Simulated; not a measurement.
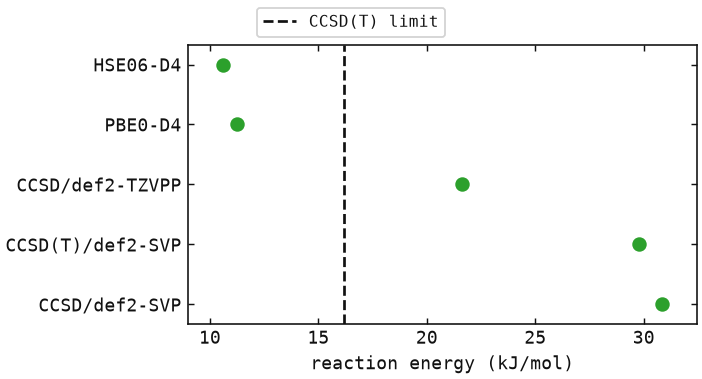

Electronic reaction energy of CH₄AlFO₂ (C[O][Al]([OH])[F]) + HBr (Br) → CH₄AlBrO₂ (C[O][Al]([OH])[Br]) + HF (F) (SMILES in brackets) at several levels (functionals in def2-TZVPP unless a basis is named), isolated molecules at PBE0-D4 triple-zeta geometries, minima by their frequencies, no zero-point or thermal terms. The line is frozen-core CCSD(T) at the basis limit (MP2 extrapolated from triple and quadruple zeta, plus CCSD(T) less MP2 in a smaller set). The distance of CCSD/def2-TZVPP, CCSD(T)/def2-SVP and CCSD/def2-SVP to the limit includes basis error.

Which level comes closest to the line (CCSD(T) limit), and which misses most?

Closest PBE0-D4 (11.3 kJ/mol), against 16.2 kJ/mol; farthest CCSD/def2-SVP (30.8 kJ/mol).

Give the values.

| level | kJ/mol | less CCSD(T) limit |
| --- | --- | --- |
| HSE06-D4 | 10.6 | −5.6 |
| PBE0-D4 | 11.3 | −4.9 |
| CCSD/def2-TZVPP | 21.6 | 5.4 |
| CCSD(T)/def2-SVP | 29.8 | 13.6 |
| CCSD/def2-SVP | 30.8 | 14.6 |
| CCSD(T) limit | 16.2 | 0.0 |

Caveats: no scalar relativity up to krypton; outer-core shells are correlated without core-valence functions, which makes the correlated values less sure; one conformer of each flexible molecule.
